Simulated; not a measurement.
## Single-point calculation of Fe3Co (part 1 of 2)

The run: single-point calculation of Fe3Co (P3m1, 8 atoms in the cell). Method and program: DFT PBE, scalar-relativistic, plane waves, PAW, spin-polarised.

The structure was made by a generator, so it may or may not be a known phase. Figures and captions count atoms from 1; the log counts them from 0 in places.

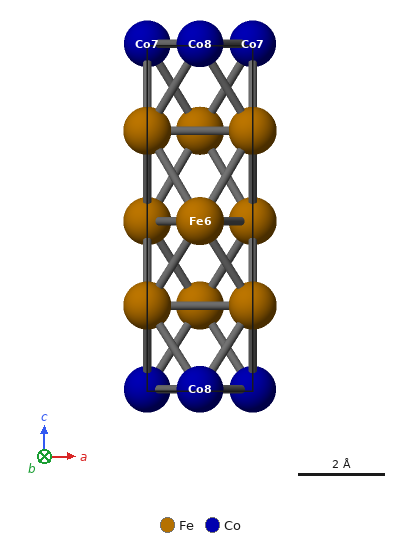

The structure as given in the input (ball-and-stick view of the cell of the calculation, along the b axis; atoms are numbered from 1 in the order of the input). Near neighbours in the crystal (not all of them lie inside the picture): Fe has 3 Co at 2.43 to 2.49 Å and 9 Fe at 2.44 to 2.56 Å; Fe has 12 Fe at 2.44 to 2.56 Å; Co has 6 Co at 2.47 Å and 6 Fe at 2.43 to 2.49 Å.

**Input file**
```yaml
crystal:
  lattice:
    - [1.236330619, -2.1413874471, 0.0]
    - [-3.7089918571, -2.141387447, 0.0]
    - [0.0, 0.0, -8.102646927]
  atoms:
    - { symbol: Fe, position: [0.5, 0.8333333333, 0.2480736277], spin: -1.56 }
    - { symbol: Fe, position: [1.0, 0.3333333333, 0.2480736277], spin: -1.56 }
    - { symbol: Fe, position: [0.5, 0.8333333333, 0.7539544256], spin: 2.16 }
    - { symbol: Fe, position: [1.0, 0.3333333333, 0.7539544256], spin: 2.16 }
    - { symbol: Fe, position: [1.0, 0.6666666667, 0.4923918698], spin: 1.5 }
    - { symbol: Fe, position: [0.5, 0.1666666667, 0.4923918698], spin: 1.5 }
    - { symbol: Co, position: [1.0, 0.6666666667, 0.0055800771], spin: -0.71 }
    - { symbol: Co, position: [0.5, 0.1666666667, 0.0055800771], spin: -0.71 }
basis:
  ecutwfc: 420
kpoints:
  mp_grid: { grid: [8, 6, 4] }
hamiltonian:
  xc: pbe
scf:
  occupations: { method: gaussian, width: 0.2 }
  lower_state_search: "off"
output:
  forces: true
  stress: true
  eigenvalues: true
  populations: true
magnetization:
  spin_polarized: true
```

Launch command:
```bash
dft run input.yaml --threads 4 --pin off --max-ram 8192MiB --backend cpu --events-out ev --progress --plain --runs-dir out
```

**Output**
```
Engine: dft, aarch64-unknown-linux-gnu
Pseudopotentials: kind: paw
Pseudopotential: Fe, paw, valence charge 16, recommended cutoff 420 eV (normal), Fe.paw
Pseudopotential: Co, paw, valence charge 17, recommended cutoff 420 eV (normal), Co.paw
Functional definition: PBE
  parameter kappa = 0.804
  parameter beta = 0.06672455060314922
  exchange = pbe_x(kappa = kappa, mu = beta*pi^2/3)
  correlation = pbe_c(beta = beta)
Crystal: 8 atoms, lattice volume = 85.806 Å³
Basis set: ecut = 420 eV, 1673 PW (Γ), exchange–correlation on 36×60×120 points (8 copies of the dense FFT grid, shifted against one another)
Bands: 86, of which v1, the nominal top of the filled ones, is band 65 counted from 1 (64 counted from 0)
Symmetry: 4 space group operations
Space group: P3m1 (ITA 156), of the structure as read, at distance tolerance 4.4e-5 Å
Magnetic group: BNS 156.49 (UNI 1279), of the structure as read, at distance tolerance 4.4e-5 Å
k-points: 70 of 192 (time reversal used)
Non-local potential: Fe, projectors of the file, l = 0: 3, l = 1: 2, l = 2: 3, l = 3: 1
Non-local potential: Co, projectors of the file, l = 0: 3, l = 1: 2, l = 2: 3, l = 3: 1
PAW form: soft (Blöchl's): semilocal exchange-correlation on the pseudo side does not see the compensation charge
PAW one-centre angular grid: Fe, 590 points (default); XC on 64 Gauss nodes
PAW one-centre angular grid: Co, 590 points (default); XC on 64 Gauss nodes
Initial density: superposition of atomic densities (chi_scale 0.1, normalization cell)
Starting moments: Σ|m| = 11.86 μB on 8 of 8 sites
Initial wavefunctions: pseudopotential atomic-orbital guess
Functional: x = pbe(κ = 0.804, μ = 0.2195149727645171), c = pbe(β = 0.06672455060314922)
SCF iter   1: F=—  HF=-37135.120673 eV  |F-HF|=—  |Δ(HF+E_count)|=         —  Δρ=6.44e-2 (↑6.44e-2 ↓4.65e-2)  dr2=7.58e0  dr2_m=4.59e-1  M=2.230 μB ∫|m|=9.780 μB  β_m=0.30  ethr=3.10e-3  ⟨swp⟩=4.7  Hψ=34215  notcnv=0  defer=140
preconditioner: auto → Kerker (q_TF=auto, 2.924 Å⁻¹)  [metal: Δε(μ)=0.004 eV  Ē_g=6.788 eV  σ=0.200 eV  W_gap=0.01  n_scr=26 (ndim 8)  ℏωp=32.6 eV  f_vac=0.000  D(μ)=12.63/eV (n_scr^D=194)]
spin=Collinear: Kerker preconditioning applied to the charge; magnetization (m = ρ↑ − ρ↓) channel mixes plain (no charge-response kernel on spin).
SCF iter   2: F=—  HF=-37134.709136 eV  |F-HF|=—  |Δ(HF+E_count)|=   4.12e-1  Δρ=6.22e-2 (↑5.00e-2 ↓6.22e-2)  dr2=1.30e1  dr2_m=1.85e-1  M=2.482 μB ∫|m|=9.757 μB  β_m=0.30  ethr=3.10e-3  ⟨swp⟩=2.4  Hψ=18930  notcnv=0  defer=1094
SCF iter   3: F=—  HF=-37134.861676 eV  |F-HF|=—  |Δ(HF+E_count)|=   1.53e-1  Δρ=7.51e-2 (↑7.51e-2 ↓5.70e-2)  dr2=2.11e1  dr2_m=1.50e-1  M=2.383 μB ∫|m|=9.828 μB  β_m=0.30  ethr=3.10e-3  ⟨swp⟩=2.1  Hψ=16410  notcnv=0  defer=1094
SCF iter   4: F=—  HF=-37134.335957 eV  |F-HF|=—  |Δ(HF+E_count)|=   5.26e-1  Δρ=1.59e-2 (↑1.37e-2 ↓1.59e-2)  dr2=1.15e0  dr2_m=4.50e-2  M=2.298 μB ∫|m|=10.008 μB  β_m=0.30  ethr=3.10e-3  ⟨swp⟩=2.0  Hψ=15164  notcnv=0  defer=1069
SCF iter   5: F=—  HF=-37134.337483 eV  |F-HF|=—  |Δ(HF+E_count)|=   1.53e-3  Δρ=9.73e-3 (↑9.18e-3 ↓9.73e-3)  dr2=2.46e-1  dr2_m=2.57e-2  M=2.307 μB ∫|m|=10.052 μB  β_m=0.30  ethr=8.83e-4  ⟨swp⟩=1.5  Hψ=11436  notcnv=0  defer=1069
SCF iter   6: F=—  HF=-37134.334536 eV  |F-HF|=—  |Δ(HF+E_count)|=   2.95e-3  Δρ=6.73e-3 (↑6.73e-3 ↓6.12e-3)  dr2=6.85e-2  dr2_m=1.60e-2  M=2.289 μB ∫|m|=10.100 μB  β_m=0.30  ethr=1.89e-4  ⟨swp⟩=2.0  Hψ=17197  notcnv=0  defer=1069
SCF iter   7: F=—  HF=-37134.349955 eV  |F-HF|=—  |Δ(HF+E_count)|=   1.54e-2  Δρ=6.35e-3 (↑6.35e-3 ↓5.82e-3)  dr2=8.68e-2  dr2_m=1.09e-2  M=2.294 μB ∫|m|=10.127 μB  β_m=0.30  ethr=5.27e-5  ⟨swp⟩=1.1  Hψ=10991  notcnv=0  defer=1069
SCF iter   8: F=—  HF=-37134.359693 eV  |F-HF|=—  |Δ(HF+E_count)|=   9.74e-3  Δρ=4.13e-3 (↑3.48e-3 ↓4.13e-3)  dr2=1.03e-2  dr2_m=8.29e-3  M=2.269 μB ∫|m|=10.168 μB  β_m=1.00  ethr=5.27e-5  ⟨swp⟩=1.0  Hψ=10971  notcnv=0  defer=1069
SCF iter   9: F=—  HF=-37134.358312 eV  |F-HF|=—  |Δ(HF+E_count)|=   1.38e-3  Δρ=2.13e-3 (↑2.13e-3 ↓1.59e-3)  dr2=7.90e-3  dr2_m=1.26e-3  M=2.245 μB ∫|m|=10.236 μB  β_m=1.00  ethr=7.90e-6  ⟨swp⟩=2.0  Hψ=15748  notcnv=0  defer=1069
SCF iter  10: F=—  HF=-37134.361748 eV  |F-HF|=—  |Δ(HF+E_count)|=   3.44e-3  Δρ=1.62e-3 (↑1.62e-3 ↓1.08e-3)  dr2=4.72e-3  dr2_m=3.31e-4  M=2.233 μB ∫|m|=10.270 μB  β_m=1.00  ethr=6.07e-6  ⟨swp⟩=2.0  Hψ=14706  notcnv=0  defer=1069
SCF iter  11: F=—  HF=-37134.364151 eV  |F-HF|=—  |Δ(HF+E_count)|=   2.40e-3  Δρ=7.58e-4 (↑5.93e-4 ↓7.58e-4)  dr2=1.41e-4  dr2_m=3.32e-4  M=2.227 μB ∫|m|=10.304 μB  β_m=1.00  ethr=3.63e-6  ⟨swp⟩=1.0  Hψ=10971  notcnv=0  defer=1069
SCF iter  12: F=—  HF=-37134.365671 eV  |F-HF|=—  |Δ(HF+E_count)|=   1.52e-3  Δρ=5.62e-4 (↑5.36e-4 ↓5.62e-4)  dr2=1.74e-4  dr2_m=2.11e-4  M=2.222 μB ∫|m|=10.332 μB  β_m=1.00  ethr=1.08e-7  ⟨swp⟩=2.0  Hψ=18027  notcnv=0  defer=1069
SCF iter  13: F=—  HF=-37134.366763 eV  |F-HF|=—  |Δ(HF+E_count)|=   1.09e-3  Δρ=7.57e-4 (↑3.89e-4 ↓7.57e-4)  dr2=3.28e-4  dr2_m=2.33e-4  M=2.215 μB ∫|m|=10.361 μB  β_m=1.00  ethr=1.08e-7  ⟨swp⟩=2.0  Hψ=15394  notcnv=0  defer=1065
SCF iter  14: F=—  HF=-37134.367519 eV  |F-HF|=—  |Δ(HF+E_count)|=   7.56e-4  Δρ=6.24e-4 (↑3.53e-4 ↓6.24e-4)  dr2=2.00e-4  dr2_m=1.75e-4  M=2.211 μB ∫|m|=10.386 μB  β_m=1.00  ethr=1.08e-7  ⟨swp⟩=2.0  Hψ=15078  notcnv=0  defer=1065
SCF iter  15: F=—  HF=-37134.368082 eV  |F-HF|=—  |Δ(HF+E_count)|=   5.63e-4  Δρ=6.50e-4 (↑3.34e-4 ↓6.50e-4)  dr2=2.33e-4  dr2_m=1.73e-4  M=2.206 μB ∫|m|=10.411 μB  β_m=0.30  ethr=1.08e-7  ⟨swp⟩=2.0  Hψ=13724  notcnv=0  defer=1065
Mixer restart at iter 15: flushing history
spin-set hold released at iteration 15 (site moments contracting): the magnetisation degrees of freedom join the quasi-Newton model from the next iteration; the mixer history was flushed
SCF iter  16: F=—  HF=-37134.368642 eV  |F-HF|=—  |Δ(HF+E_count)|=   5.61e-4  Δρ=9.71e-4 (↑9.71e-4 ↓3.47e-4)  dr2=6.64e-4  dr2_m=3.15e-4  M=2.204 μB ∫|m|=10.427 μB  β_m=0.65  ethr=1.08e-7  ⟨swp⟩=1.9  Hψ=13732  notcnv=0  defer=1065
SCF iter  17: F=—  HF=-37134.369516 eV  |F-HF|=—  |Δ(HF+E_count)|=   8.74e-4  Δρ=2.53e-3 (↑6.31e-4 ↓2.53e-3)  dr2=1.44e-2  dr2_m=9.22e-4  M=2.192 μB ∫|m|=10.467 μB  β_m=0.21  ethr=1.08e-7  ⟨swp⟩=2.0  Hψ=19872  notcnv=0  defer=1065  recentre
SCF iter  18: F=—  HF=-37134.369072 eV  |F-HF|=—  |Δ(HF+E_count)|=   4.45e-4  Δρ=8.13e-4 (↑8.13e-4 ↓7.86e-4)  dr2=3.20e-4  dr2_m=4.52e-4  M=2.197 μB ∫|m|=10.458 μB  β_m=0.91  ethr=1.08e-7  ⟨swp⟩=2.0  Hψ=19040  notcnv=0  defer=1065
SCF iter  19: F=—  HF=-37134.369833 eV  |F-HF|=—  |Δ(HF+E_count)|=   7.61e-4  Δρ=1.60e-3 (↑7.91e-4 ↓1.60e-3)  dr2=4.26e-3  dr2_m=6.94e-4  M=2.187 μB ∫|m|=10.532 μB  β_m=0.16  ethr=1.08e-7  ⟨swp⟩=2.0  Hψ=20458  notcnv=0  defer=1060  recentre
SCF iter  20: F=—  HF=-37134.369258 eV  |F-HF|=—  |Δ(HF+E_count)|=   5.75e-4  Δρ=6.18e-4 (↑6.18e-4 ↓5.41e-4)  dr2=2.72e-4  dr2_m=1.99e-4  M=2.193 μB ∫|m|=10.503 μB  β_m=0.23  ethr=1.08e-7  ⟨swp⟩=2.0  Hψ=20243  notcnv=0  defer=1058
SCF iter  21: F=—  HF=-37134.370008 eV  |F-HF|=—  |Δ(HF+E_count)|=   7.49e-4  Δρ=5.18e-4 (↑5.17e-4 ↓5.18e-4)  dr2=5.28e-4  dr2_m=9.28e-5  M=2.177 μB ∫|m|=10.618 μB  β_m=0.39  ethr=1.08e-7  ⟨swp⟩=2.2  Hψ=19629  notcnv=0  defer=1058
SCF iter  22: F=—  HF=-37134.370404 eV  |F-HF|=—  |Δ(HF+E_count)|=   3.96e-4  Δρ=3.94e-4 (↑3.94e-4 ↓3.75e-4)  dr2=1.03e-5  dr2_m=1.14e-4  M=2.159 μB ∫|m|=10.777 μB  β_m=0.70  ethr=1.08e-7  ⟨swp⟩=2.1  Hψ=19781  notcnv=0  defer=1049
SCF iter  23: F=—  HF=-37134.370543 eV  |F-HF|=—  |Δ(HF+E_count)|=   1.39e-4  Δρ=3.60e-4 (↑3.12e-4 ↓3.60e-4)  dr2=6.04e-5  dr2_m=6.59e-5  M=2.166 μB ∫|m|=10.786 μB  β_m=0.85  ethr=7.92e-9  ⟨swp⟩=2.2  Hψ=21358  notcnv=0  defer=1045
SCF iter  24: F=—  HF=-37134.370582 eV  |F-HF|=—  |Δ(HF+E_count)|=   3.97e-5  Δρ=2.94e-4 (↑2.94e-4 ↓2.79e-4)  dr2=7.25e-5  dr2_m=3.53e-5  M=2.176 μB ∫|m|=10.801 μB  β_m=0.82  ethr=7.92e-9  ⟨swp⟩=2.9  Hψ=22813  notcnv=0  defer=1045
SCF iter  25: F=—  HF=-37134.370591 eV  |F-HF|=—  |Δ(HF+E_count)|=   8.87e-6  Δρ=2.17e-4 (↑2.17e-4 ↓1.69e-4)  dr2=9.64e-5  dr2_m=1.25e-5  M=2.187 μB ∫|m|=10.842 μB  β_m=0.91  ethr=7.92e-9  ⟨swp⟩=2.9  Hψ=23129  notcnv=0  defer=1045
SCF iter  26: F=—  HF=-37134.370603 eV  |F-HF|=—  |Δ(HF+E_count)|=   1.22e-5  Δρ=1.92e-4 (↑1.90e-4 ↓1.92e-4)  dr2=1.86e-4  dr2_m=3.26e-6  M=2.191 μB ∫|m|=10.837 μB  β_m=0.78  ethr=7.92e-9  ⟨swp⟩=2.2  Hψ=17225  notcnv=0  defer=1045
SCF iter  27: F=—  HF=-37134.370622 eV  |F-HF|=—  |Δ(HF+E_count)|=   1.90e-5  Δρ=4.65e-4 (↑4.65e-4 ↓4.52e-4)  dr2=1.25e-3  dr2_m=4.13e-6  M=2.190 μB ∫|m|=10.837 μB  β_m=0.54  ethr=7.92e-9  ⟨swp⟩=2.0  Hψ=20294  notcnv=0  defer=1045  recentre
SCF iter  28: F=—  HF=-37134.370601 eV  |F-HF|=—  |Δ(HF+E_count)|=   2.18e-5  Δρ=1.19e-4 (↑1.19e-4 ↓5.90e-5)  dr2=4.30e-5  dr2_m=1.97e-6  M=2.192 μB ∫|m|=10.834 μB  β_m=0.62  ethr=7.92e-9  ⟨swp⟩=2.0  Hψ=19882  notcnv=0  defer=1045
SCF iter  29: F=—  HF=-37134.370603 eV  |F-HF|=—  |Δ(HF+E_count)|=   2.44e-6  Δρ=8.91e-5 (↑7.96e-5 ↓8.91e-5)  dr2=2.26e-5  dr2_m=6.40e-7  M=2.193 μB ∫|m|=10.841 μB  β_m=0.56  ethr=7.92e-9  ⟨swp⟩=2.0  Hψ=15180  notcnv=0  defer=1045
SCF iter  30: F=—  HF=-37134.370602 eV  |F-HF|=—  |Δ(HF+E_count)|=   6.17e-7  Δρ=5.36e-5 (↑5.36e-5 ↓3.54e-5)  dr2=3.76e-6  dr2_m=8.43e-7  M=2.193 μB ∫|m|=10.839 μB  β_m=0.76  ethr=7.92e-9  ⟨swp⟩=1.4  Hψ=11572  notcnv=0  defer=1045
SCF iter  31: F=—  HF=-37134.370603 eV  |F-HF|=—  |Δ(HF+E_count)|=   3.18e-7  Δρ=6.33e-5 (↑6.33e-5 ↓2.88e-5)  dr2=6.15e-6  dr2_m=9.26e-7  M=2.191 μB ∫|m|=10.839 μB  β_m=0.76  ethr=2.90e-9  ⟨swp⟩=1.1  Hψ=11034  notcnv=0  defer=1045
SCF iter  32: F=—  HF=-37134.370604 eV  |F-HF|=—  |Δ(HF+E_count)|=   8.29e-7  Δρ=7.53e-5 (↑6.24e-5 ↓7.53e-5)  dr2=3.05e-5  dr2_m=2.20e-7  M=2.189 μB ∫|m|=10.839 μB  β_m=0.60  ethr=2.90e-9  ⟨swp⟩=2.1  Hψ=16464  notcnv=0  defer=1045  recentre
SCF iter  33: F=—  HF=-37134.370603 eV  |F-HF|=—  |Δ(HF+E_count)|=   2.50e-7  Δρ=3.64e-5 (↑3.64e-5 ↓1.97e-5)  dr2=1.11e-6  dr2_m=3.57e-7  M=2.187 μB ∫|m|=10.837 μB  β_m=0.47  ethr=2.90e-9  ⟨swp⟩=2.0  Hψ=15196  notcnv=0  defer=1045
SCF iter  34: F=—  HF=-37134.370603 eV  |F-HF|=—  |Δ(HF+E_count)|=   2.09e-7  Δρ=3.07e-5 (↑1.65e-5 ↓3.07e-5)  dr2=2.71e-6  dr2_m=1.09e-7  M=2.184 μB ∫|m|=10.834 μB  β_m=0.41  ethr=8.50e-10  ⟨swp⟩=2.0  Hψ=17071  notcnv=0  defer=1045
SCF iter  35: F=-37134.370603 eV  HF=-37134.370603 eV  |F-HF|=4.84e-8  |Δ(HF+E_count)|=   1.83e-8  Δρ=1.00e-5 (↑1.00e-5 ↓6.12e-6)  dr2=7.61e-8  dr2_m=3.46e-8  M=2.181 μB ∫|m|=10.833 μB  ethr=7.69e-11  ⟨swp⟩=8.3  Hψ=51230  notcnv=0
SCF 1 converged in 35 iterations: F = -37134.370603 eV  dr2 = 7.61e-8
  greatest PAW one-centre occupation: 1.001 electrons in one spin orbital (limit 2), on the Fe atom at site 3 (counted from 0), in its partial waves of l = 1
```

Time and hardware: the PBE single point behind this (8 atoms in its input) took 94 s of wall time on 4 threads of Arm Neoverse V2, with a peak memory of 0.97 GiB. The host was shared, so the time is rough. The program was a development build.
